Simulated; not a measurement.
# Cs2IrCl6 (started from the K2PtCl6 type) (Fm-3m): Hubbard U and Hund's J by constrained RPA, part 2 of 3

Wanted: the parameters of a Hubbard-Kanamori model for Cs2IrCl6 (started from the K2PtCl6 type) (Fm-3m).

Non-magnetic LDA, then constrained RPA, plane waves, PAW.

So far. Step 3 (Constrained RPA: Ir t2g, bands v3 to v1, 2×2×2 mesh …): On the Ir t2g shell, screening brings the on-site interaction from 9.1 eV down to U = 2.79 eV.

The structure was built from a prototype and need not be the compound's stable phase.

## Step 4: Constrained RPA: Ir d, bands v3 to c2, 2×2×2 mesh, medium accuracy

Level of this step: constrained RPA on LDA, plane waves, PAW.

Contents of input.yaml:

```yaml
crystal:
  lattice:
    - [4.89616811, 0.0, 4.89616811]
    - [4.89616811, 4.89616811, 0.0]
    - [0.0, 4.89616811, 4.89616811]
  atoms:
    - { symbol: Cs, position: [0.25, 0.25, 0.25] }
    - { symbol: Cs, position: [0.75, 0.75, 0.75] }
    - { symbol: Ir, position: [0.0, 0.0, 0.0] }
    - { symbol: Cl, position: [0.2356019006, 0.2356019006, 0.7643980994] }
    - { symbol: Cl, position: [0.7643980994, 0.7643980994, 0.2356019006] }
    - { symbol: Cl, position: [0.2356019006, 0.7643980994, 0.2356019006] }
    - { symbol: Cl, position: [0.7643980994, 0.2356019006, 0.7643980994] }
    - { symbol: Cl, position: [0.7643980994, 0.2356019006, 0.2356019006] }
    - { symbol: Cl, position: [0.2356019006, 0.7643980994, 0.7643980994] }
kpoints:
  mp_grid: { grid: [4, 4, 4] }
hamiltonian:
  xc: lda
scf:
  occupations: { method: gaussian, width: 0.08 }
  n_extra_bands: 19
  max_iter: 150
  lower_state_search: "off"
output:
  crpa:
    kmesh: [2, 2, 2]
    target_bands: [v3, c2]
    projections: [{ species: Ir, l: d, shell: 5 }]
  local_orbitals:
    kmesh: [4, 4, 4]
    orbitals: [{ species: Ir, l: d, shell: 5 }]
    window: { bands: [v3, c2] }
    seedname: lo
```

The run is started by

```console
dft run input.yaml --threads 4 --pin off --max-ram 14745MiB --backend cpu --events-out ev --progress --plain --runs-dir out
```

Numbers of over 12 decimals in the logs are rounded to 6 here.

What it wrote:

```text
[...]
Crystal: 9 atoms, lattice volume = 234.746 Å³
Basis set: ecut = 420 eV, 4621 PW (Γ)
Bands: 58, of which v1, the nominal top of the filled ones, is band 39 counted from 1 (38 counted from 0)
Symmetry: 48 space group operations
[...]
k-points: 8 of 64
[...]
SCF iter   1: F=—  HF=-28948.946376 eV  |F-HF|=—  |Δ(HF+E_count)|=         —  Δρ=6.30e-3  dr2=9.06e-2  ethr=1.77e-3  ⟨swp⟩=7.0  Hψ=2136  notcnv=0  defer=39
[...]
SCF iter   9: F=-28948.922264 eV  HF=-28948.922264 eV  |F-HF|=8.84e-9  |Δ(HF+E_count)|=   3.66e-9  Δρ=1.81e-6  dr2=1.10e-8  ethr=1.30e-10  ⟨swp⟩=14.2  Hψ=2067  notcnv=0
SCF 1 converged in 9 iterations: F = -28948.922264 eV  dr2 = 1.10e-8
[...]
cRPA screening: q 1/8
cRPA screening: q 2/8
cRPA screening: q 6/8 (q-point 4)
SCF converged after 9 iterations
Free energy (F): -28948.922264 eV
[...]
Internal energy: -28948.880572 eV  (E = F + TS)
E sigma→0 (E₀):  -28948.901418 eV
Entropy (-TS):   -0.041692 eV (-4.632 meV/atom)
Fermi energy:    4.831349 eV
[...]
--- Band table (eV; the first three rows and the last of 8) ---
  k-point 0: bands = [... 35 lower, 3.9114, 4.5984, 4.5984, 4.5984, 7.9001, 7.9001, 9.9936, 9.9936, ... 15 higher]
  k-point 1: bands = [... 35 lower, 3.7893, 4.5561, 4.6768, 4.6768, 7.7103, 7.7103, 10.5275, 10.5275, ... 15 higher]
  k-point 2: bands = [... 35 lower, 3.6187, 4.5028, 4.7279, 4.7279, 7.5581, 7.5581, 11.5212, 11.5212, ... 15 higher]
  k-point 7: bands = [... 35 lower, 3.5923, 4.6286, 4.6286, 4.9096, 7.0787, 7.6453, 11.9992, 12.0601, ... 15 higher]
[...]
χ-basis size per q: N_G = 832..869
[...]
Site 2, 5D, 5 of 5 d orbitals (Wannier functions 1, 2, 3, 4, 5; wannier90's mr 1, 2, 3, 4, 5):
      screened: U = 2.8021 eV, U' = 2.3528 eV, J = 0.1714 eV
      screened d-shell averages: U_bar = F0 = 2.4427 eV, J_bar = 0.2613 eV
      screened, to within: U = 6.6e-3 eV, U' = 6.6e-3 eV, J = 4.5e-4 eV
      screened d-shell averages, to within: U_bar = 5.6e-3 eV, J_bar = 7.0e-4 eV
      bare: V = 9.0274 eV, V' = 8.3086 eV, J = 0.2511 eV
      bare d-shell averages: V_bar = F0 = 8.4524 eV, J_bar = 0.3948 eV
[...]
```

Wall time 39 s (4 threads of Arm Neoverse V1, shared host); peak memory 1.1 GiB; 2.4 min of CPU time.

Numbers from this step:

```yaml
u: 2.802 eV
u_prime_inter_orbital: 2.353 eV
j: 0.1714 eV
bare_v: 9.027 eV
bare_j: 0.2511 eV
stated_bound_on_u: 0.006594 eV
u_over_bare_v: 0.3104
electrons_in_the_window: 5.000
head_of_the_constrained_inverse_dielectric_matrix: 0.2775
least_eigenvalue_of_the_projection_s_overlap: 0.4319
target_functions: 5
bands_in_the_sums: 82
r_m_s_miss_of_the_model_bands: 0.002381 eV
width_of_the_target_bands: 3.667 eV
weight_of_the_projected_orbitals_in_the_window: 0.4939
```

On the Ir d shell, screening brings the on-site interaction from 9.0 eV down to U = 2.80 eV.

Kanamori averages over each shell's functions. Crpa shells, by row:

```
site  element  shell  orbitals  U (eV)  U' (eV)  J (eV)  bare V (eV)  bare V' (eV)  bare J (eV)  bound on U (eV)
   3       Ir     5D         5   2.802    2.353  0.1714        9.027         8.309       0.2511         0.006594
```

Density-density elements U_iijj, eV. U matrix, by row:

```
   orbital  Ir3 dz2  Ir3 dxz  Ir3 dyz  Ir3 dx2-y2  Ir3 dxy
   Ir3 dz2    2.777    2.448    2.448       2.255    2.245
   Ir3 dxz    2.448    2.819     2.33       2.313     2.33
   Ir3 dyz    2.448     2.33    2.819       2.313     2.33
Ir3 dx2-y2    2.255    2.313    2.313       2.777    2.516
   Ir3 dxy    2.245     2.33     2.33       2.516    2.819
```

Exchange elements U_ijji, eV. J matrix, by row:

```
   orbital  Ir3 dz2  Ir3 dxz  Ir3 dyz  Ir3 dx2-y2  Ir3 dxy
   Ir3 dz2        -    0.143    0.143       0.261    0.174
   Ir3 dxz    0.143        -    0.177       0.164    0.177
   Ir3 dyz    0.143    0.177        -       0.164    0.177
Ir3 dx2-y2    0.261    0.164    0.164           -    0.133
   Ir3 dxy    0.174    0.177    0.177       0.133        -
```

Projected local orbitals of the target window. Electronic bands along the path, in eV, zero at the Fermi level; # counts the bands kept:

```
    point     #1     #2     #3    #4    #5
        Γ  -0.23  -0.23  -0.23  3.07  3.07
        X  -0.60   0.09   0.09  1.95  3.06
        U  -0.39  -0.01   0.04  2.20  2.89
jump to K  -0.39  -0.01   0.04  2.20  2.89
        Γ  -0.23  -0.23  -0.23  3.07  3.07
        L  -0.33  -0.10  -0.10  2.73  2.73
        W  -0.20  -0.20   0.08  2.25  2.81
        X  -0.60   0.09   0.09  1.95  3.06
```

The same for Kohn-Sham, solved directly:

```
point     #1     #2     #3    #4    #5
    Γ  -0.23  -0.23  -0.23  3.07  3.07
    X  -0.60   0.09   0.09  1.95  3.06
    U  -0.39  -0.02   0.04  2.20  2.88
    K  -0.39  -0.02   0.04  2.20  2.88
    Γ  -0.23  -0.23  -0.23  3.07  3.07
    L  -0.33  -0.10  -0.10  2.73  2.73
    W  -0.20  -0.20   0.08  2.25  2.81
    X  -0.60   0.09   0.09  1.95  3.06
```

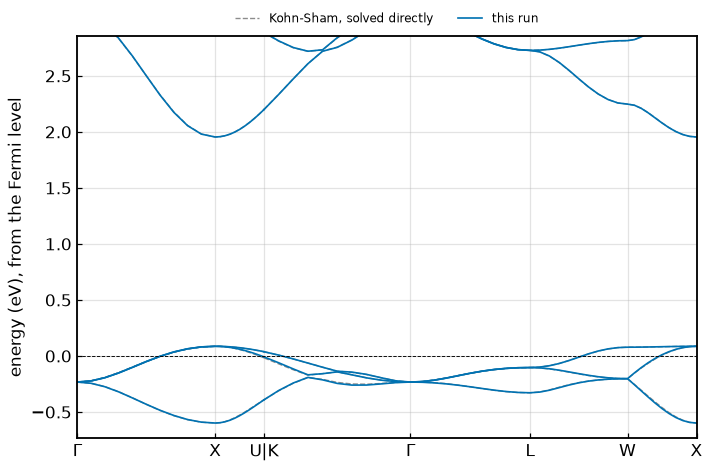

Electronic bands along the path; dashed: Kohn-Sham, solved directly.

Onsite levels, by row:

```
   orbital  level less Fermi level (eV)
   Ir3 dz2                        2.672
   Ir3 dxz                      -0.1498
   Ir3 dyz                      -0.1498
Ir3 dx2-y2                        2.672
   Ir3 dxy                      -0.1498
```

Largest distinct elements between sites. Hoppings, by row:

```
      from          to     cell  distance (Å)   t (eV)
Ir3 dx2-y2  Ir3 dx2-y2   0 -1 0         6.924   0.1037
   Ir3 dz2     Ir3 dz2   -1 0 0         6.924   0.0687
   Ir3 dxz     Ir3 dxz   0 -1 1         6.924  -0.0629
   Ir3 dz2  Ir3 dx2-y2    1 0 0         6.924  -0.0606
   Ir3 dz2     Ir3 dz2   1 0 -1         6.924  -0.0363
   Ir3 dxy     Ir3 dz2    0 1 0         6.924  -0.0327
   Ir3 dyz  Ir3 dx2-y2   -1 1 0         6.924   0.0283
   Ir3 dxy     Ir3 dxy   0 -1 1         6.924   0.0206
   Ir3 dxz     Ir3 dxy   1 -1 0         6.924  -0.0163
   Ir3 dz2     Ir3 dz2  -1 1 -1         9.792  -0.0104
Ir3 dx2-y2  Ir3 dx2-y2   1 1 -1         9.792  -0.0081
   Ir3 dxz     Ir3 dxz   0 2 -2         13.85  -0.0054
```

## Step 5: Constrained RPA: Ir t2g + anion p, bands v21 to v1, 2×2×2 mesh, medium accuracy

Edit input.yaml of step 4 so:

```diff
@@ -27,8 +27,12 @@
     kmesh: [2, 2, 2]
-    target_bands: [v3, c2]
-    projections: [{ species: Ir, l: d, shell: 5 }]
+    target_bands: [v21, v1]
+    projections:
+      - { species: Ir, l: d, shell: 5, orbitals: [dxz, dyz, dxy] }
+      - { species: Cl, l: p, shell: 3 }
   local_orbitals:
     kmesh: [4, 4, 4]
-    orbitals: [{ species: Ir, l: d, shell: 5 }]
-    window: { bands: [v3, c2] }
+    orbitals:
+      - { species: Ir, l: d, shell: 5, orbitals: [dxz, dyz, dxy] }
+      - { species: Cl, l: p, shell: 3 }
+    window: { bands: [v21, v1] }
     seedname: lo
```

What it wrote:

```text
[...]
Crystal: 9 atoms, lattice volume = 234.746 Å³
Basis set: ecut = 420 eV, 4621 PW (Γ)
Bands: 58, of which v1, the nominal top of the filled ones, is band 39 counted from 1 (38 counted from 0)
Symmetry: 48 space group operations
[...]
k-points: 8 of 64
[...]
SCF iter   1: F=—  HF=-28948.946376 eV  |F-HF|=—  |Δ(HF+E_count)|=         —  Δρ=6.30e-3  dr2=9.06e-2  ethr=1.77e-3  ⟨swp⟩=7.0  Hψ=2136  notcnv=0  defer=39
[...]
SCF iter   9: F=-28948.922264 eV  HF=-28948.922264 eV  |F-HF|=8.84e-9  |Δ(HF+E_count)|=   3.66e-9  Δρ=1.81e-6  dr2=1.10e-8  ethr=1.30e-10  ⟨swp⟩=14.2  Hψ=2067  notcnv=0
SCF 1 converged in 9 iterations: F = -28948.922264 eV  dr2 = 1.10e-8
[...]
cRPA screening: q 1/8
cRPA screening: q 2/8
cRPA screening: q 5/8 (q-point 4)
cRPA screening: q 8/8
SCF converged after 9 iterations
Free energy (F): -28948.922264 eV
[...]
Internal energy: -28948.880572 eV  (E = F + TS)
E sigma→0 (E₀):  -28948.901418 eV
Entropy (-TS):   -0.041692 eV (-4.632 meV/atom)
Fermi energy:    4.831349 eV
[...]
--- Band table (eV; the first three rows and the last of 8) ---
  k-point 0: bands = [... 35 lower, 3.9114, 4.5984, 4.5984, 4.5984, 7.9001, 7.9001, 9.9936, 9.9936, ... 15 higher]
  k-point 1: bands = [... 35 lower, 3.7893, 4.5561, 4.6768, 4.6768, 7.7103, 7.7103, 10.5275, 10.5275, ... 15 higher]
  k-point 2: bands = [... 35 lower, 3.6187, 4.5028, 4.7279, 4.7279, 7.5581, 7.5581, 11.5212, 11.5212, ... 15 higher]
  k-point 7: bands = [... 35 lower, 3.5923, 4.6286, 4.6286, 4.9096, 7.0787, 7.6453, 11.9992, 12.0601, ... 15 higher]
[...]
χ-basis size per q: N_G = 832..869
[...]
Each shell's averages of U are screened by what lies outside the whole window alone: parameters of one model of all the shells.
    Site 2, 5D, 3 of 5 d orbitals (Wannier functions 1, 2, 3; wannier90's mr 2, 3, 5):
      screened: U = 4.5029 eV, U' = 3.5883 eV, J = 0.4296 eV
      screened, to within: U = 6.5e-3 eV, U' = 6.5e-3 eV, J = 6.5e-4 eV
      bare: V = 14.6501 eV, V' = 13.4069 eV, J = 0.6088 eV
    Site 3, 3P, 3 of 3 p orbitals (Wannier functions 4, 5, 6; wannier90's mr 1, 2, 3):
      screened: U = 4.9605 eV, U' = 3.9726 eV, J = 0.4365 eV
      screened, to within: U = 7.3e-3 eV, U' = 7.3e-3 eV, J = 7.6e-4 eV
      bare: V = 12.9222 eV, V' = 11.4047 eV, J = 0.6692 eV
    Site 4, 3P, 3 of 3 p orbitals (Wannier functions 7, 8, 9; wannier90's mr 1, 2, 3):
      screened: U = 4.9605 eV, U' = 3.9726 eV, J = 0.4365 eV
      screened, to within: U = 7.3e-3 eV, U' = 7.3e-3 eV, J = 7.6e-4 eV
      bare: V = 12.9222 eV, V' = 11.4047 eV, J = 0.6692 eV
    Site 5, 3P, 3 of 3 p orbitals (Wannier functions 10, 11, 12; wannier90's mr 1, 2, 3):
      screened: U = 4.9605 eV, U' = 3.9726 eV, J = 0.4365 eV
      screened, to within: U = 7.3e-3 eV, U' = 7.3e-3 eV, J = 7.6e-4 eV
      bare: V = 12.9222 eV, V' = 11.4047 eV, J = 0.6692 eV
    Site 6, 3P, 3 of 3 p orbitals (Wannier functions 13, 14, 15; wannier90's mr 1, 2, 3):
      screened: U = 4.9605 eV, U' = 3.9726 eV, J = 0.4365 eV
      screened, to within: U = 7.3e-3 eV, U' = 7.3e-3 eV, J = 7.6e-4 eV
      bare: V = 12.9222 eV, V' = 11.4047 eV, J = 0.6692 eV
    Site 7, 3P, 3 of 3 p orbitals (Wannier functions 16, 17, 18; wannier90's mr 1, 2, 3):
      screened: U = 4.9605 eV, U' = 3.9726 eV, J = 0.4365 eV
      screened, to within: U = 7.3e-3 eV, U' = 7.3e-3 eV, J = 7.6e-4 eV
      bare: V = 12.9222 eV, V' = 11.4047 eV, J = 0.6692 eV
    Site 8, 3P, 3 of 3 p orbitals (Wannier functions 19, 20, 21; wannier90's mr 1, 2, 3):
      screened: U = 4.9605 eV, U' = 3.9726 eV, J = 0.4365 eV
      screened, to within: U = 7.3e-3 eV, U' = 7.3e-3 eV, J = 7.6e-4 eV
      bare: V = 12.9222 eV, V' = 11.4047 eV, J = 0.6692 eV
[...]
```

It took 2.3 min on 4 threads; peak memory 1.8 GiB; 8.8 min of CPU time.

Numbers from this step:

```yaml
u: 4.503 eV
u_prime_inter_orbital: 3.588 eV
j: 0.4296 eV
bare_v: 14.65 eV
bare_j: 0.6088 eV
stated_bound_on_u: 0.006498 eV
u_over_bare_v: 0.3074
electrons_in_the_window: 41.00
head_of_the_constrained_inverse_dielectric_matrix: 0.2944
least_eigenvalue_of_the_projection_s_overlap: 0.4750
target_functions: 21
bands_in_the_sums: 78
r_m_s_miss_of_the_model_bands: 5.87e-4 eV
width_of_the_target_bands: 5.815 eV
weight_of_the_projected_orbitals_in_the_window: 0.9324
```

On the Ir t2g shell, screening brings the on-site interaction from 14.7 eV down to U = 4.50 eV.

Kanamori averages over each shell's functions. Crpa shells, by row:

```
site  element  shell  orbitals  U (eV)  U' (eV)  J (eV)  bare V (eV)  bare V' (eV)  bare J (eV)  bound on U (eV)
   3       Ir     5D         3   4.503    3.588  0.4296        14.65         13.41       0.6088         0.006498
   4       Cl     3P         3    4.96    3.973  0.4365        12.92          11.4       0.6692         0.007242
   5       Cl     3P         3    4.96    3.973  0.4365        12.92          11.4       0.6692         0.007242
   6       Cl     3P         3    4.96    3.973  0.4365        12.92          11.4       0.6692         0.007242
   7       Cl     3P         3    4.96    3.973  0.4365        12.92          11.4       0.6692         0.007242
   8       Cl     3P         3    4.96    3.973  0.4365        12.92          11.4       0.6692         0.007242
   9       Cl     3P         3    4.96    3.973  0.4365        12.92          11.4       0.6692         0.007242
```

Projected local orbitals of the target window. The electronic bands at the labelled points (eV, zero at the Fermi level; # counts the bands kept):

```
    point    #17    #18    #19    #20    #21
        Γ  -0.92  -0.92  -0.23  -0.23  -0.23
        X  -1.54  -0.95  -0.60   0.09   0.09
        U  -1.49  -1.08  -0.39  -0.02   0.04
jump to K  -1.49  -1.08  -0.39  -0.02   0.04
        Γ  -0.92  -0.92  -0.23  -0.23  -0.23
        L  -1.31  -1.21  -0.33  -0.10  -0.10
        W  -1.24  -1.24  -0.20  -0.20   0.08
        X  -1.54  -0.95  -0.60   0.09   0.09
```

The same for Kohn-Sham, solved directly:

```
point    #17    #18    #19    #20    #21
    Γ  -0.92  -0.92  -0.23  -0.23  -0.23
    X  -1.54  -0.95  -0.60   0.09   0.09
    U  -1.48  -1.08  -0.39  -0.02   0.04
    K  -1.48  -1.08  -0.39  -0.02   0.04
    Γ  -0.92  -0.92  -0.23  -0.23  -0.23
    L  -1.31  -1.21  -0.33  -0.10  -0.10
    W  -1.24  -1.24  -0.20  -0.20   0.08
    X  -1.54  -0.95  -0.60   0.09   0.09
```

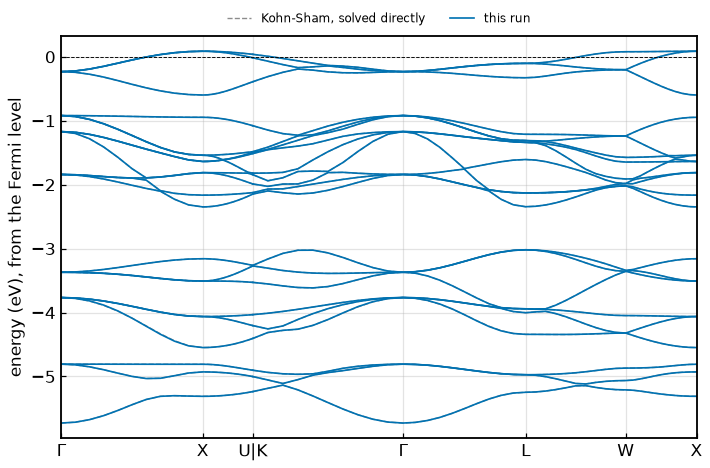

Electronic bands along the path; dashed: Kohn-Sham, solved directly.

(Part 2 of 3 ends here.)

[Paths, hosts, dates, memory and timing lines, banners, echoed tables and standing remarks are left out of the program output.]

[Logs are printed without paths, hosts, clocks, repeated set-up lines and the standing remarks that a program may print on its own settings, such as how far it seeks lower states.]

[Runs of the session that timed out or met a known fault of the program may be left out.]

[Hosts, paths, dates, database ids (printed as entryN), source tags and the programs' standing remarks are cut or masked in the printed files.]
